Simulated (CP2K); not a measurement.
# GFN1-xTB run of C11H24 (undecane)

Aim: the energy change on altering one bond length of C11H24 (undecane) at GFN1-xTB, from 2 runs. 

Program for the calculation: CP2K 2026.2.

### 1 Starting point

C11H24 has 35 atoms, charge 0, and is taken as a singlet. As SMILES, `CCCCCCCCCCC`. The shape is that of a GFN2-xTB optimisation. This is one conformer, not always the lowest.

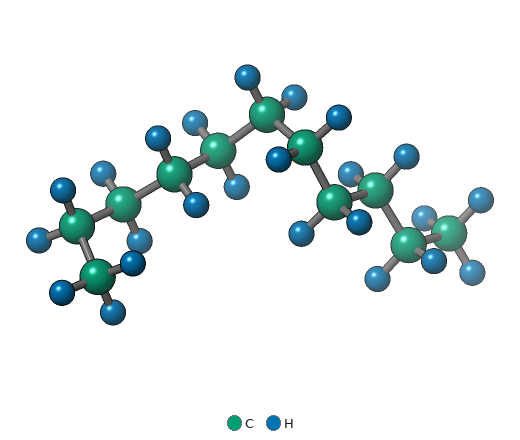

The structure, seen from a chosen angle (carbon teal, hydrogen blue).

### 2 Energy and forces at GFN1-xTB

File molecule.pdb:

```
HETATM    1 C    MOL A   1      -0.614  -1.753  -4.605  1.00  0.00           C
HETATM    2 C    MOL A   1       0.258  -1.643  -3.360  1.00  0.00           C
HETATM    3 C    MOL A   1       0.208  -0.243  -2.752  1.00  0.00           C
HETATM    4 C    MOL A   1       1.068  -0.138  -1.495  1.00  0.00           C
HETATM    5 C    MOL A   1       1.161   1.282  -0.936  1.00  0.00           C
HETATM    6 C    MOL A   1      -0.174   1.900  -0.513  1.00  0.00           C
HETATM    7 C    MOL A   1      -0.959   1.098   0.526  1.00  0.00           C
HETATM    8 C    MOL A   1      -0.214   0.917   1.847  1.00  0.00           C
HETATM    9 C    MOL A   1      -1.093   0.240   2.896  1.00  0.00           C
HETATM   10 C    MOL A   1      -0.414   0.095   4.258  1.00  0.00           C
HETATM   11 C    MOL A   1       0.741  -0.900   4.250  1.00  0.00           C
HETATM   12 H    MOL A   1      -0.285  -1.047  -5.364  1.00  0.00           H
HETATM   13 H    MOL A   1      -1.652  -1.535  -4.364  1.00  0.00           H
HETATM   14 H    MOL A   1      -0.562  -2.755  -5.023  1.00  0.00           H
HETATM   15 H    MOL A   1      -0.078  -2.370  -2.617  1.00  0.00           H
HETATM   16 H    MOL A   1       1.291  -1.888  -3.618  1.00  0.00           H
HETATM   17 H    MOL A   1       0.557   0.484  -3.490  1.00  0.00           H
HETATM   18 H    MOL A   1      -0.829   0.000  -2.512  1.00  0.00           H
HETATM   19 H    MOL A   1       0.677  -0.813  -0.732  1.00  0.00           H
HETATM   20 H    MOL A   1       2.080  -0.476  -1.735  1.00  0.00           H
HETATM   21 H    MOL A   1       1.840   1.276  -0.082  1.00  0.00           H
HETATM   22 H    MOL A   1       1.606   1.929  -1.698  1.00  0.00           H
HETATM   23 H    MOL A   1       0.029   2.894  -0.106  1.00  0.00           H
HETATM   24 H    MOL A   1      -0.802   2.035  -1.396  1.00  0.00           H
HETATM   25 H    MOL A   1      -1.216   0.118   0.120  1.00  0.00           H
HETATM   26 H    MOL A   1      -1.898   1.623   0.721  1.00  0.00           H
HETATM   27 H    MOL A   1       0.679   0.315   1.679  1.00  0.00           H
HETATM   28 H    MOL A   1       0.103   1.894   2.219  1.00  0.00           H
HETATM   29 H    MOL A   1      -2.005   0.829   3.022  1.00  0.00           H
HETATM   30 H    MOL A   1      -1.389  -0.749   2.535  1.00  0.00           H
HETATM   31 H    MOL A   1      -0.050   1.072   4.584  1.00  0.00           H
HETATM   32 H    MOL A   1      -1.159  -0.239   4.985  1.00  0.00           H
HETATM   33 H    MOL A   1       1.141  -1.022   5.255  1.00  0.00           H
HETATM   34 H    MOL A   1       0.404  -1.871   3.896  1.00  0.00           H
HETATM   35 H    MOL A   1       1.547  -0.559   3.606  1.00  0.00           H
END
```

File calc.inp:

```
&GLOBAL
  PROJECT_NAME calc
  RUN_TYPE ENERGY_FORCE
  PRINT_LEVEL MEDIUM
&END

&FORCE_EVAL
  METHOD QS
  &DFT
    CHARGE 0
    MULTIPLICITY 1
    &QS
      METHOD XTB
      EPS_DEFAULT 1.0E-10
      &XTB
        GFN_TYPE TBLITE
        &TBLITE
          METHOD GFN1
        &END
        CHECK_ATOMIC_CHARGES F
      &END
    &END
    &POISSON
      PERIODIC NONE
      POISSON_SOLVER ANALYTIC
    &END
    &SCF
      SCF_GUESS ATOMIC
      EPS_SCF 1.0E-07
      MAX_SCF 150
      ADDED_MOS 8
      &DIAGONALIZATION
        ALGORITHM STANDARD
      &END
      &MIXING
        METHOD DIRECT_P_MIXING
        ALPHA 0.4
      &END
      &SMEAR ON
        METHOD FERMI_DIRAC
        ELECTRONIC_TEMPERATURE [K] 300
      &END
    &END
    &PRINT
      &MOMENTS
        PERIODIC F
        REFERENCE COM
        MAX_MOMENT 1
      &END
      &MO ON
        ENERGIES T
        OCCUPATION_NUMBERS T
        NDIGITS 6
        &EACH
          QS_SCF 0
        &END
        ADD_LAST NUMERIC
      &END
      &HIRSHFELD OFF
      &END
    &END
  &END
  &SUBSYS
    &CELL
      ABC [angstrom] 14.1 15.6 20.6
      PERIODIC NONE
    &END
    &TOPOLOGY
      COORD_FILE_NAME molecule.pdb
      COORD_FILE_FORMAT PDB
      CONN_FILE_FORMAT OFF
      &CENTER_COORDINATES
      &END
    &END
  &END
  &PRINT
    &FORCES ON
    &END
  &END
&END
```

Run with:

```console
OMP_NUM_THREADS=1 cp2k.psmp -i calc.inp > calc.out 2>&1
```

Output:

```text
CP2K| version string:                                       CP2K version 2026.2
[...]
 GLOBAL| Method name                                                        CP2K
[...]
 GLOBAL| Run type                                                   ENERGY_FORCE
[...]
                             - Atoms:                                         35
[...]
                             - Spherical basis functions:                     92
[...]
 Number of electrons:                                                         68
[...]
  *** SCF run converged in     9 steps ***
[...]
  Fermi energy:                                                -0.16707156781064
[...]
 TB_DIPOLE| Moment [Debye]         -0.00220811      -0.00743381       0.01018135
 TB_DIPOLE| Derivative [a.u.]       0.00000000       0.00000000       0.00000000
[...]
 ENERGY| Total FORCE_EVAL ( QS ) energy [hartree]            -36.250339491905663
 FORCES| Atomic forces [hartree/bohr]
 FORCES|   Atom     x               y               z               |f|
 FORCES|      1 -6.37142816E-04  1.29834111E-03 -2.27072296E-04   1.46396804E-03
 FORCES|      2  1.47092709E-03 -1.83681127E-03  1.03587024E-03   2.57109496E-03
 FORCES|      3 -1.82885135E-03  2.71876981E-03 -1.77041220E-03   3.72434771E-03
 FORCES|      4  1.37151463E-03 -2.63524495E-03  6.93775201E-04   3.05071997E-03
 FORCES|      5  4.08025011E-04  1.13335855E-03 -1.31340390E-03   1.78213799E-03
 FORCES|      6  2.85426384E-04  1.10353037E-03  2.89519636E-04   1.17603959E-03
 FORCES|      7 -2.30208410E-03 -1.25504235E-03 -3.15376108E-04   2.64086816E-03
 FORCES|      8  2.45243615E-03  1.43459548E-03  4.20338081E-04   2.87214055E-03
 FORCES|      9 -2.82406008E-03 -2.16279471E-03 -1.05897533E-03   3.71139125E-03
 FORCES|     10  4.78850415E-04  1.18315202E-03  1.04273845E-03   1.64816561E-03
 FORCES|     11  6.62906230E-04 -3.28462733E-04  3.49840887E-04   8.18364884E-04
 FORCES|     12  8.66799519E-04  1.58972908E-03 -1.73035050E-03   2.50453445E-03
 FORCES|     13 -2.28314958E-03  4.19614558E-04  6.58199394E-04   2.41289760E-03
[...]
```

Run time: 1.1 s. Hardware: 1 thread of Intel Xeon 6975P-C (Granite Rapids), shared host; peak memory 0.19 GiB.

### 3 The distorted shape

File molecule.pdb:

```
HETATM    1 C    MOL A   1      -0.654  -1.951  -4.686  1.00  0.00           C
HETATM    2 C    MOL A   1       0.217  -1.841  -3.441  1.00  0.00           C
HETATM    3 C    MOL A   1       0.167  -0.441  -2.834  1.00  0.00           C
HETATM    4 C    MOL A   1       1.028  -0.337  -1.577  1.00  0.00           C
HETATM    5 C    MOL A   1       1.120   1.083  -1.018  1.00  0.00           C
HETATM    6 C    MOL A   1      -0.214   1.701  -0.594  1.00  0.00           C
HETATM    7 C    MOL A   1      -0.999   0.899   0.444  1.00  0.00           C
HETATM    8 C    MOL A   1      -0.254   0.718   1.765  1.00  0.00           C
HETATM    9 C    MOL A   1      -1.134   0.041   2.814  1.00  0.00           C
HETATM   10 C    MOL A   1      -0.454  -0.104   4.177  1.00  0.00           C
HETATM   11 C    MOL A   1       0.701  -1.098   4.169  1.00  0.00           C
HETATM   12 H    MOL A   1      -0.325  -1.246  -5.446  1.00  0.00           H
HETATM   13 H    MOL A   1      -1.693  -1.734  -4.446  1.00  0.00           H
HETATM   14 H    MOL A   1      -0.602  -2.954  -5.104  1.00  0.00           H
HETATM   15 H    MOL A   1      -0.118  -2.569  -2.698  1.00  0.00           H
HETATM   16 H    MOL A   1       1.250  -2.087  -3.699  1.00  0.00           H
HETATM   17 H    MOL A   1       0.517   0.285  -3.572  1.00  0.00           H
HETATM   18 H    MOL A   1      -0.869  -0.199  -2.593  1.00  0.00           H
HETATM   19 H    MOL A   1       0.636  -1.012  -0.813  1.00  0.00           H
HETATM   20 H    MOL A   1       2.040  -0.675  -1.816  1.00  0.00           H
HETATM   21 H    MOL A   1       1.800   1.077  -0.163  1.00  0.00           H
HETATM   22 H    MOL A   1       1.565   1.730  -1.779  1.00  0.00           H
HETATM   23 H    MOL A   1       0.029   2.894  -0.106  1.00  0.00           H
HETATM   24 H    MOL A   1      -0.842   1.836  -1.477  1.00  0.00           H
HETATM   25 H    MOL A   1      -1.256  -0.081   0.038  1.00  0.00           H
HETATM   26 H    MOL A   1      -1.938   1.424   0.639  1.00  0.00           H
HETATM   27 H    MOL A   1       0.639   0.116   1.598  1.00  0.00           H
HETATM   28 H    MOL A   1       0.062   1.695   2.137  1.00  0.00           H
HETATM   29 H    MOL A   1      -2.046   0.630   2.940  1.00  0.00           H
HETATM   30 H    MOL A   1      -1.430  -0.948   2.454  1.00  0.00           H
HETATM   31 H    MOL A   1      -0.091   0.873   4.503  1.00  0.00           H
HETATM   32 H    MOL A   1      -1.200  -0.438   4.903  1.00  0.00           H
HETATM   33 H    MOL A   1       1.100  -1.221   5.173  1.00  0.00           H
HETATM   34 H    MOL A   1       0.364  -2.070   3.815  1.00  0.00           H
HETATM   35 H    MOL A   1       1.507  -0.758   3.525  1.00  0.00           H
END
```

File mol.inp:

```
&GLOBAL
  PROJECT_NAME mol
  RUN_TYPE ENERGY_FORCE
  PRINT_LEVEL MEDIUM
&END GLOBAL

&FORCE_EVAL
  METHOD QUICKSTEP
  &DFT
    &QS
      METHOD XTB
      EPS_DEFAULT 1.0E-10
      &XTB
        GFN_TYPE TBLITE
        &TBLITE
          METHOD GFN1
        &END TBLITE
        CHECK_ATOMIC_CHARGES F
      &END XTB
    &END QS
    &POISSON
      PERIODIC NONE
      POISSON_SOLVER ANALYTIC
    &END POISSON
    &SCF
      SCF_GUESS ATOMIC
      EPS_SCF 1.0E-07
      MAX_SCF 150
      ADDED_MOS 8
      &DIAGONALIZATION
        ALGORITHM STANDARD
      &END DIAGONALIZATION
      &MIXING
        METHOD DIRECT_P_MIXING
        ALPHA 0.4
      &END MIXING
      &SMEAR ON
        METHOD FERMI_DIRAC
        ELECTRONIC_TEMPERATURE [K] 300
      &END SMEAR
    &END SCF
    &PRINT
      &MOMENTS
        PERIODIC F
        REFERENCE COM
        MAX_MOMENT 1
      &END MOMENTS
      &MO ON
        ENERGIES T
        OCCUPATION_NUMBERS T
        NDIGITS 6
        &EACH
          QS_SCF 0
        &END EACH
        ADD_LAST NUMERIC
      &END MO
      &HIRSHFELD OFF
      &END HIRSHFELD
    &END PRINT
  &END DFT
  &SUBSYS
    &CELL
      ABC 14.1 15.8 20.6
      PERIODIC NONE
    &END CELL
    &TOPOLOGY
      COORD_FILE_NAME molecule.pdb
      COORD_FILE_FORMAT PDB
      CONN_FILE_FORMAT OFF
      &CENTER_COORDINATES
      &END CENTER_COORDINATES
    &END TOPOLOGY
  &END SUBSYS
  &PRINT
    &FORCES ON
    &END FORCES
  &END PRINT
&END FORCE_EVAL
```

Run with:

```console
OMP_NUM_THREADS=1 cp2k.psmp -i mol.inp > mol.out 2>&1
```

Output:

```text
CP2K| version string:                                       CP2K version 2026.2
[...]
 GLOBAL| Method name                                                        CP2K
[...]
 GLOBAL| Run type                                                   ENERGY_FORCE
[...]
                             - Atoms:                                         35
[...]
                             - Spherical basis functions:                     92
[...]
 Number of electrons:                                                         68
[...]
  *** SCF run converged in     9 steps ***
[...]
  Fermi energy:                                                -0.16754848272512
[...]
 TB_DIPOLE| Moment [Debye]         -0.01624736      -0.18348568      -0.03537653
 TB_DIPOLE| Derivative [a.u.]       0.00000000       0.00000000       0.00000000
[...]
 ENERGY| Total FORCE_EVAL ( QS ) energy [hartree]            -36.232209575207584
 FORCES| Atomic forces [hartree/bohr]
 FORCES|   Atom     x               y               z               |f|
 FORCES|      1 -1.19080635E-03  6.07158049E-04 -6.85814601E-04   1.50233229E-03
 FORCES|      2  1.77323633E-03 -2.28293730E-03  1.03341013E-03   3.06987073E-03
 FORCES|      3 -1.01879455E-03  2.22947414E-03 -1.41451269E-03   2.83007834E-03
 FORCES|      4 -2.68921313E-04 -2.85686755E-03  1.26189500E-03   3.13470730E-03
 FORCES|      5  9.55744636E-04  5.61094340E-03  1.87778813E-03   5.99351499E-03
 FORCES|      6  1.22839617E-02  5.64196539E-02  2.42800292E-02   6.26385894E-02
 FORCES|      7 -5.12364282E-04  3.81127582E-03  6.50777889E-04   3.90023748E-03
 FORCES|      8  1.76166676E-03  8.81673036E-04  8.57587627E-04   2.14855153E-03
 FORCES|      9 -2.20443621E-03 -1.98965731E-03 -5.76063077E-04   3.02491717E-03
 FORCES|     10 -2.17057520E-04  1.35952850E-03  4.09519139E-04   1.43636264E-03
 FORCES|     11  2.17502315E-04 -1.18739248E-03 -3.37364725E-04   1.25340461E-03
 FORCES|     12  8.60816173E-04  1.62368502E-03 -1.61121081E-03   2.44404538E-03
 FORCES|     13 -1.94228456E-03  4.51120663E-04  6.07462618E-04   2.08446396E-03
[...]
```

It took 1.1 s on 1 thread of Intel Xeon 6975P-C (Granite Rapids), shared host; peak memory 0.19 GiB.

### 4 Summary of results

Level: GFN1-xTB.

```
                                                          quantity         value
                                         first shape: total energy  -36.25034 Eh
            first shape: dipole moment (from atomic charges alone)        0.01 D
                                          first shape: HOMO energy     -12.35 eV
                                          first shape: LUMO energy      -3.69 eV
                                        first shape: HOMO–LUMO gap       8.67 eV
                             first shape: largest force on an atom    0.192 eV/Å
                                     distorted shape: total energy  -36.23221 Eh
        distorted shape: dipole moment (from atomic charges alone)        0.19 D
                                      distorted shape: HOMO energy     -12.36 eV
                                      distorted shape: LUMO energy      -3.70 eV
                                    distorted shape: HOMO–LUMO gap       8.66 eV
                         distorted shape: largest force on an atom    3.799 eV/Å
energy change with the C6–H23 bond stretched from 1.093 to 1.312 Å      0.493 eV
```

In words: With the C6–H23 bond stretched from 1.093 to 1.312 Å the energy rises by 0.49 eV (47.6 kJ/mol). The first shape isn't relaxed at this level, so the change isn't measured from a minimum. The dipole (distorted shape) comes from point charges on the atoms alone, without atomic dipoles, so it is partial.
